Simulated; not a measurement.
System: MnHgH2Pd2 (interface cell), 6 atoms in the cell.

```xyz
6
Lattice="3.0695 -0.0203 -0.0017 -0.0286 4.2941 0.0155 -0.0031 0.0197 5.5437" Properties=species:S:1:pos:R:3 pbc="T T T"
Pd    0.4439    0.9673    0.6684
Pd    1.8715    3.3338    1.8579
H     0.4566    3.3633    0.8392
H     1.9428    1.0452    1.7984
Mn    0.9238    4.2313    3.8400
Hg    1.9883    2.2022    4.1299
```

Method: DFT with PBE, PAW plane waves, Ueff = 1.91 eV on Mn d, spin-polarised, 6×4×3 k mesh, 420 eV cutoff, cold smearing of 0.02 eV.

What does the calculation give for the electronic structure?

It is a metal. The density of states at the Fermi level is about 2.3 per eV and cell (mean within 0.25 eV), or 0.39 per atom. By projected weight, the states within 0.3 eV of the Fermi level are Mn 3d (35 %), Pd 4d (35 %) and H 1s (15 %); the projections cover about 80 % of the total there. At the Fermi level spin up gives about 1.5 and spin down about 0.82 states per eV, a polarisation (up − down)/(up + down) of about 0.3. The two spin channels differ: the cell has a net moment of 4.2 μB, with spin down in the majority.

The atoms aren't at rest in this cell (largest force 4.3 eV/Å), so the relaxed material can differ. Spin-orbit coupling is left out, which matters for Hg.

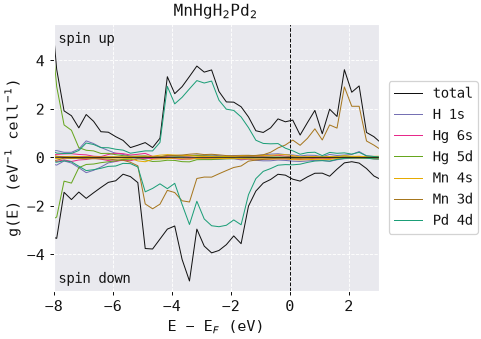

Density of states. Energies are counted from the Fermi level. The partial curves are projected on Löwdin-orthogonalised atomic shells. Spin-down states are drawn negative.

The run behind this (6 atoms in its input) took 53 s (wall time) on one thread (processor not recorded). The program was a development build.
